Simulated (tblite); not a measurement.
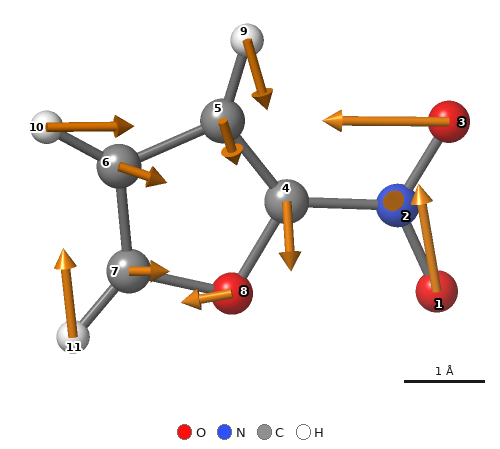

A relaxation of C4H3NO3. The starting structure is drawn; orange arrows show the displacements, 30 times their true length. The two geometries are superimposed by the best rigid fit.

The picture is a ball-and-stick view, seen at a tilt.

Theory: GFN2-xTB geometry optimisation, gas phase in tblite 0.8.0. 

Which element moves most?

Answer. Oxygen: up to 0.053 Å, against 0.038 Å for hydrogen.

What did the optimiser do to the structure, and how much energy did it gain?

Answer. The largest move after the best rigid fit is that of O3, 0.053 Å. Largest moves by element: O 0.053 Å, H 0.038 Å, C 0.030 Å, N 0.013 Å. Some distances before and after: C7–O8 1.366 → 1.330 Å, O1–N2 1.246 → 1.211 Å, N2–O3 1.245 → 1.215 Å, C5–C6 1.424 → 1.407 Å. Among the angles between lasting bonds that change: N2–C4–O8 116.4° → 119.1°, C6–C7–H11 133.6° → 131.5°. The energy falls by 12.3 kJ/mol in 17 geometry steps.
